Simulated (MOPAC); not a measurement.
# Energy and gradient calculation of C$_{3}$H$_{7}$NSi

The run: energy and gradient calculation of C$_{3}$H$_{7}$NSi, SMILES C=C1[SiH2]N1C. Method and program: PM7, closed shell, dispersion built in, COSMO solvent (MOPAC 23.2.5).

The geometry comes from this level: PBE0-D4/def2-TZVP.

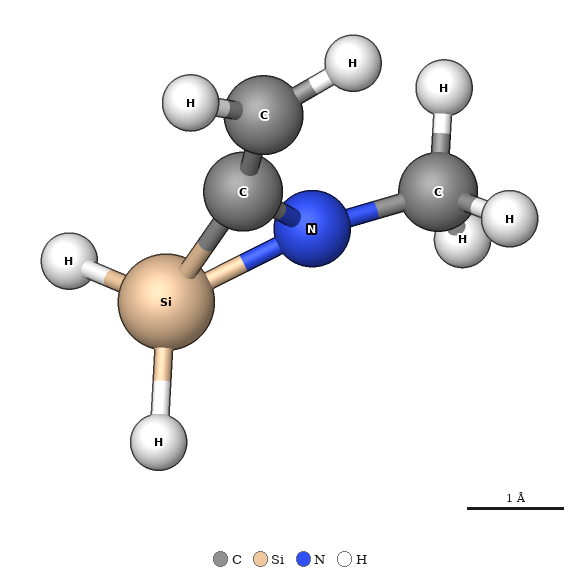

**Figure 1.** The structure as given in the input (ball-and-stick view, seen at an oblique angle). Bond lengths as drawn: C–C 1.33 Å, C–H 1.08 to 1.10 Å, C–N 1.39 to 1.43 Å, C–Si 1.81 Å, H–Si 1.48 Å and N–Si 1.70 Å.

### Input (run.mop)
```
PM7 EPS=80 GRADIENTS DISP 1SCF THREADS=1 AUX(PRECISION=6)
job C3H7NSi
C=C1[SiH2]N1C
C      0.390500 1     0.795000 1     1.756900 1
C      0.088300 1    -0.157800 1     0.879600 1
Si    -0.330500 1    -1.772800 1     0.174100 1
N     -0.096000 1    -0.223000 1    -0.492800 1
C     -0.014100 1     0.813100 1    -1.472900 1
H      0.560200 1     1.820600 1     1.444700 1
H      0.474500 1     0.565100 1     2.809700 1
H     -1.698900 1    -2.342200 1     0.222000 1
H      0.678400 1    -2.829900 1    -0.077800 1
H      0.985200 1     1.263500 1    -1.482600 1
H     -0.740300 1     1.607200 1    -1.263800 1
H     -0.220500 1     0.406200 1    -2.463100 1
```

Launch command:
```bash
mopac run.mop
```

### Output
```
MOPAC v23.2.5
PM7 CALCULATION RESULTS

 *  PM7        - The PM7 Hamiltonian to be used
 *  EPS=80     - USE COSMO IMPLICIT SOLVATION MODEL
 *  1SCF       - DO 1 SCF AND THEN STOP
 *  THREADS=1  - MULTI-THREADING NOT USED
 *  AUX        - OUTPUT AUXILIARY INFORMATION
 *  GRADIENTS  - ALL GRADIENTS TO BE PRINTED
 *  DISP       - PRINT DISPERSION AND HYDROGEN BOND ENERGIES
PM7 EPS=80 GRADIENTS DISP 1SCF THREADS=1 AUX(PRECISION=6)
 job C3H7NSi
 C=C1[SiH2]N1C
   ATOM   CHEMICAL          X               Y               Z
  NUMBER   SYMBOL      (ANGSTROMS)     (ANGSTROMS)     (ANGSTROMS)

     1       C          0.39050000  *   0.79500000  *   1.75690000  *
     2       C          0.08830000  *  -0.15780000  *   0.87960000  *
     3      Si         -0.33050000  *  -1.77280000  *   0.17410000  *
     4       N         -0.09600000  *  -0.22300000  *  -0.49280000  *
     5       C         -0.01410000  *   0.81310000  *  -1.47290000  *
     6       H          0.56020000  *   1.82060000  *   1.44470000  *
     7       H          0.47450000  *   0.56510000  *   2.80970000  *
     8       H         -1.69890000  *  -2.34220000  *   0.22200000  *
     9       H          0.67840000  *  -2.82990000  *  -0.07780000  *
    10       H          0.98520000  *   1.26350000  *  -1.48260000  *
    11       H         -0.74030000  *   1.60720000  *  -1.26380000  *
    12       H         -0.22050000  *   0.40620000  *  -2.46310000  *

          CARTESIAN COORDINATES

    NO.       ATOM           X           Y           Z

     1         C          0.3905      0.7950      1.7569
     2         C          0.0883     -0.1578      0.8796
     3        Si         -0.3305     -1.7728      0.1741
     4         N         -0.0960     -0.2230     -0.4928
     5         C         -0.0141      0.8131     -1.4729
     6         H          0.5602      1.8206      1.4447
     7         H          0.4745      0.5651      2.8097
     8         H         -1.6989     -2.3422      0.2220
     9         H          0.6784     -2.8299     -0.0778
    10         H          0.9852      1.2635     -1.4826
    11         H         -0.7403      1.6072     -1.2638
    12         H         -0.2205      0.4062     -2.4631

           Empirical Formula: C3 H7 N Si  =    12 atoms

      MOLECULAR POINT GROUP   :   Cs

      RHF CALCULATION, NO. OF DOUBLY OCCUPIED LEVELS = 14

 -------------------------------------------------------------------------------
 PM7 EPS=80 GRADIENTS DISP 1SCF THREADS=1 AUX(PRECISION=6)
 job C3H7NSi
 C=C1[SiH2]N1C

     1SCF WAS SPECIFIED, SO BFGS WAS NOT USED
     SCF FIELD WAS ACHIEVED

                              PM7 CALCULATION

          FINAL HEAT OF FORMATION =         31.14476 KCAL/MOL =     130.30967 KJ/MOL

          TOTAL ENERGY            =     -17283.99850 KCAL/MOL = ELECTRONIC ENERGY + CORE-CORE REPULSION + SOLVATION ENERGY
          ENERGY OF ATOMS         =      17315.66074 KCAL/MOL
                              SUM =         31.66224 KCAL/MOL
          DISPERSION ENERGY       =         -0.51748 KCAL/MOL
                              SUM =         31.14476 KCAL/MOL = FINAL HEAT OF FORMATION

          VAN DER WAALS AREA      =        136.57 SQUARE ANGSTROMS

          TOTAL ENERGY            =       -749.50511 EV
          ELECTRONIC ENERGY       =       -902.83653 EV
          CORE-CORE REPULSION     =        153.33142 EV

          DIELECTRIC ENERGY       =         -0.14869 EV
          COSMO AREA              =        136.57 SQUARE ANGSTROMS
          COSMO VOLUME            =        128.18 CUBIC ANGSTROMS

          GRADIENT NORM           =         62.29141          =       17.98198 PER ATOM
          IONIZATION POTENTIAL    =          8.560748 EV
          HOMO LUMO ENERGIES (EV) =         -8.561 -0.550
          NO. OF FILLED LEVELS    =         14
          MOLECULAR WEIGHT        =         85.1805         POINT GROUP:  Cs

          MOLECULAR DIMENSIONS (Angstroms)

            Atom       Atom       Distance
            H    12    H     7     5.32078
            H    11    H     9     4.64746
            H     8    H    10     3.75864

          SCF CALCULATIONS        =          2

          WALL-CLOCK TIME         =      0.023 SECONDS
          COMPUTATION TIME        =      0.021 SECONDS

          LARGEST ATOMIC GRADIENTS

          Atom     Label                     Cartesian Gradients           Cartesian Coordinates       |Gradient|
                                           X          Y          Z        X          Y          Z

             3      Si                   8.932     46.651     -5.891   -0.33050   -1.77280    0.17410     47.862
             4       N                  -5.380    -19.261     -8.674   -0.09600   -0.22300   -0.49280     21.798
             8       H                 -12.732     -3.403     -2.132   -1.69890   -2.34220    0.22200     13.350
             9       H                   9.477     -7.942     -4.954    0.67840   -2.82990   -0.07780     13.320
            12       H                   1.714      0.502     12.808   -0.22050    0.40620   -2.46310     12.932
             2       C                   1.463     -0.398     10.656    0.08830   -0.15780    0.87960     10.763
            10       H                  -7.833     -4.952      1.907    0.98520    1.26350   -1.48260      9.461
            11       H                   5.528     -7.601      0.324   -0.74030    1.60720   -1.26380      9.404
             7       H                  -1.600     -8.852      1.428    0.47450    0.56510    2.80970      9.108
             5       C                   0.477     -3.484      8.304   -0.01410    0.81310   -1.47290      9.018

       FINAL  POINT  AND  DERIVATIVES

   PARAMETER     ATOM    TYPE            VALUE        GRADIENT
      1          1  C    CARTESIAN X     0.390500     -0.139589  KCAL/ANGSTROM
      2          1  C    CARTESIAN Y     0.795000      4.053581  KCAL/ANGSTROM
      3          1  C    CARTESIAN Z     1.756900     -6.953390  KCAL/ANGSTROM
      4          2  C    CARTESIAN X     0.088300      1.462936  KCAL/ANGSTROM
      5          2  C    CARTESIAN Y    -0.157800     -0.398033  KCAL/ANGSTROM
      6          2  C    CARTESIAN Z     0.879600     10.655812  KCAL/ANGSTROM
      7          3 Si    CARTESIAN X    -0.330500      8.932347  KCAL/ANGSTROM
      8          3 Si    CARTESIAN Y    -1.772800     46.650679  KCAL/ANGSTROM
      9          3 Si    CARTESIAN Z     0.174100     -5.891217  KCAL/ANGSTROM
     10          4  N    CARTESIAN X    -0.096000     -5.380075  KCAL/ANGSTROM
     11          4  N    CARTESIAN Y    -0.223000    -19.260609  KCAL/ANGSTROM
     12          4  N    CARTESIAN Z    -0.492800     -8.674266  KCAL/ANGSTROM
     13          5  C    CARTESIAN X    -0.014100      0.477030  KCAL/ANGSTROM
     14          5  C    CARTESIAN Y     0.813100     -3.483883  KCAL/ANGSTROM
     15          5  C    CARTESIAN Z    -1.472900      8.304209  KCAL/ANGSTROM
     16          6  H    CARTESIAN X     0.560200      0.093038  KCAL/ANGSTROM
     17          6  H    CARTESIAN Y     1.820600      4.685827  KCAL/ANGSTROM
     18          6  H    CARTESIAN Z     1.444700     -6.821549  KCAL/ANGSTROM
     19          7  H    CARTESIAN X     0.474500     -1.599612  KCAL/ANGSTROM
     20          7  H    CARTESIAN Y     0.565100     -8.851973  KCAL/ANGSTROM
     21          7  H    CARTESIAN Z     2.809700      1.428016  KCAL/ANGSTROM
     22          8  H    CARTESIAN X    -1.698900    -12.732136  KCAL/ANGSTROM
     23          8  H    CARTESIAN Y    -2.342200     -3.402907  KCAL/ANGSTROM
     24          8  H    CARTESIAN Z     0.222000     -2.132374  KCAL/ANGSTROM
     25          9  H    CARTESIAN X     0.678400      9.477318  KCAL/ANGSTROM
     26          9  H    CARTESIAN Y    -2.829900     -7.942141  KCAL/ANGSTROM
     27          9  H    CARTESIAN Z    -0.077800     -4.953501  KCAL/ANGSTROM
     28         10  H    CARTESIAN X     0.985200     -7.833145  KCAL/ANGSTROM
     29         10  H    CARTESIAN Y     1.263500     -4.951581  KCAL/ANGSTROM
     30         10  H    CARTESIAN Z    -1.482600      1.906614  KCAL/ANGSTROM
     31         11  H    CARTESIAN X    -0.740300      5.528312  KCAL/ANGSTROM
     32         11  H    CARTESIAN Y     1.607200     -7.600955  KCAL/ANGSTROM
     33         11  H    CARTESIAN Z    -1.263800      0.323564  KCAL/ANGSTROM
     34         12  H    CARTESIAN X    -0.220500      1.713576  KCAL/ANGSTROM
     35         12  H    CARTESIAN Y     0.406200      0.501995  KCAL/ANGSTROM
     36         12  H    CARTESIAN Z    -2.463100     12.808080  KCAL/ANGSTROM

   ATOM   CHEMICAL          X               Y               Z
  NUMBER   SYMBOL      (ANGSTROMS)     (ANGSTROMS)     (ANGSTROMS)

     1       C          0.39050000  *   0.79500000  *   1.75690000  *
     2       C          0.08830000  *  -0.15780000  *   0.87960000  *
     3      Si         -0.33050000  *  -1.77280000  *   0.17410000  *
     4       N         -0.09600000  *  -0.22300000  *  -0.49280000  *
     5       C         -0.01410000  *   0.81310000  *  -1.47290000  *
     6       H          0.56020000  *   1.82060000  *   1.44470000  *
     7       H          0.47450000  *   0.56510000  *   2.80970000  *
     8       H         -1.69890000  *  -2.34220000  *   0.22200000  *
     9       H          0.67840000  *  -2.82990000  *  -0.07780000  *
    10       H          0.98520000  *   1.26350000  *  -1.48260000  *
    11       H         -0.74030000  *   1.60720000  *  -1.26380000  *
    12       H         -0.22050000  *   0.40620000  *  -2.46310000  *

                             CARTESIAN COORDINATES

   1    C        0.390500000     0.795000000     1.756900000
   2    C        0.088300000    -0.157800000     0.879600000
   3   Si       -0.330500000    -1.772800000     0.174100000
   4    N       -0.096000000    -0.223000000    -0.492800000
   5    C       -0.014100000     0.813100000    -1.472900000
   6    H        0.560200000     1.820600000     1.444700000
   7    H        0.474500000     0.565100000     2.809700000
   8    H       -1.698900000    -2.342200000     0.222000000
   9    H        0.678400000    -2.829900000    -0.077800000
  10    H        0.985200000     1.263500000    -1.482600000
  11    H       -0.740300000     1.607200000    -1.263800000
  12    H       -0.220500000     0.406200000    -2.463100000

           Empirical Formula: C3 H7 N Si  =    12 atoms

      MOLECULAR POINT GROUP   :   Cs

                  EIGENVALUES
 -37.49295 -26.52757 -24.57393 -19.10160 -17.44607 -15.75361 -15.61048 -15.27657
 -14.19974 -13.40767 -11.96192 -11.71536 -10.87774  -8.56075  -0.55026   1.14477
   1.51789   2.47502   3.47722   5.18850   5.59072   5.68493   5.77533   6.41334
   6.48371   6.88160   6.96641  21.10853  21.47398  22.18255  22.27712  22.64594

              NET ATOMIC CHARGES AND DIPOLE CONTRIBUTIONS

  ATOM NO.   TYPE          CHARGE      No. of ELECS.   s-Pop       p-Pop       d-Pop
    1          C          -0.545935        4.5459     1.06960     3.47634
    2          C           0.114126        3.8859     1.08962     2.79625
    3         Si           0.211506        3.7885     0.87531     2.71871     0.19448
    4          N          -0.520633        5.5206     1.54870     3.97193
    5          C          -0.194313        4.1943     1.04994     3.14437
    6          H           0.168866        0.8311     0.83113
    7          H           0.164854        0.8351     0.83515
    8          H           0.072873        0.9271     0.92713
    9          H           0.073389        0.9266     0.92661
   10          H           0.148548        0.8515     0.85145
   11          H           0.147872        0.8521     0.85213
   12          H           0.158847        0.8412     0.84115
 DIPOLE           X         Y         Z       TOTAL
 POINT-CHG.    -0.575    -1.714    -1.729     2.501
 HYBRID         0.081     0.668    -0.402     0.784
 SUM           -0.493    -1.045    -2.131     2.424

          ATOMIC ORBITAL ELECTRON POPULATIONS

     Atom    s        px        py        pz      x^2-y^2     xz        z^2       yz        xy
    1  C   1.06960   1.28234   1.08990   1.10410
    2  C   1.08962   0.91173   1.01845   0.86607
    3 Si   0.87531   1.11519   0.81406   0.78945   0.03946   0.00792   0.02495   0.04689   0.07527
    4  N   1.54870   1.65194   1.21110   1.10888
    5  C   1.04994   1.16501   0.97511   1.00425
    6  H   0.83113
    7  H   0.83515
    8  H   0.92713
    9  H   0.92661
   10  H   0.85145
   11  H   0.85213
   12  H   0.84115

 *                    *
 * JOB ENDED NORMALLY *
 *                    *

 TOTAL JOB TIME:             0.04 SECONDS

 == MOPAC DONE ==
```

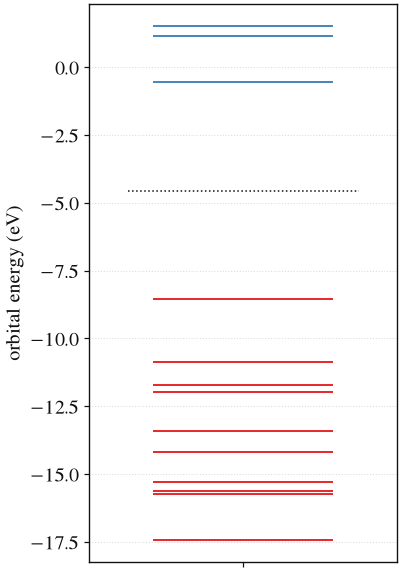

**Figure 2.** Orbital energies near the frontier; the dotted line parts filled from empty levels, and levels within 0.02 eV of each other stand side by side. Highest filled −8.56 eV, lowest empty −0.55 eV, 8.01 eV apart.

### Key numbers

```tsv
quantity	value
outcome	converged
total energy	−27.543805 hartree
dispersion energy	−0.000825 hartree
heat of formation	31.14 kcal/mol
basis functions	32
largest force	2.075 eV/Å
HOMO	−8.56 eV
LUMO	−0.55 eV
dipole moment	2.42 D
hardware	1 thread of Arm Neoverse N1, 60 GiB of memory available, shared host
peak memory	0.12 GiB
```

### Remarks

MOPAC's energies along a path are heats of formation.
